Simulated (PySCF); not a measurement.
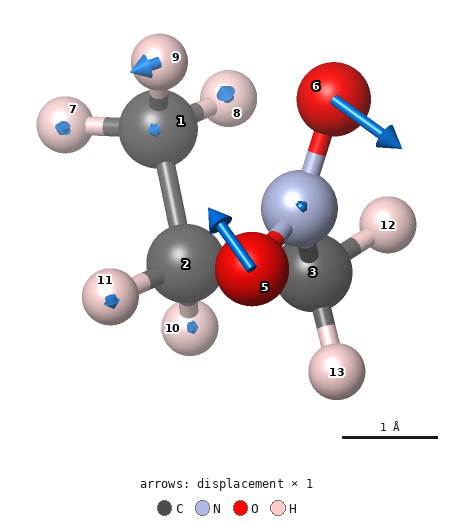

A relaxation of C₃H₇NO₂. The starting structure is drawn; blue arrows show the displacements, at their true length. The two geometries are superimposed by the best rigid fit.

Style: ball-and-stick. Shown from a free direction.

The start comes from GFN2-xTB.

These are results of PBE0-D3(BJ)/def2-SVP geometry optimisation, gas phase (PySCF 2.14.0, density-fitted response routines), not measurements. 

### What happened in the run?

The atom that moves furthest after the best rigid fit is an O atom (0.93 Å). Largest moves by element: O 0.93 Å, H 0.34 Å, C 0.12 Å, N 0.10 Å. Among the contacts that change: C–N 1.472 → 1.502 Å, C–C 1.533 → 1.512 Å, C–H 1.087 → 1.101 Å. Bond angles that change, for instance: C–C–N 108.6° → 112.6°, N–C–H 108.3° → 105.2°, C–C–H 110.6° → 113.5°. Among other motions, groups turn about C–N by about 50°. Over 16 geometry steps the energy falls by 6.62 kJ/mol.

The PBE0-D3(BJ)/def2-SVP geometry optimisation behind this (13 atoms in its input) took 59 s (wall time) on one thread of Intel Xeon 6975P-C, with a peak memory of 0.52 GiB. The host was shared with other jobs, which can slow a run.
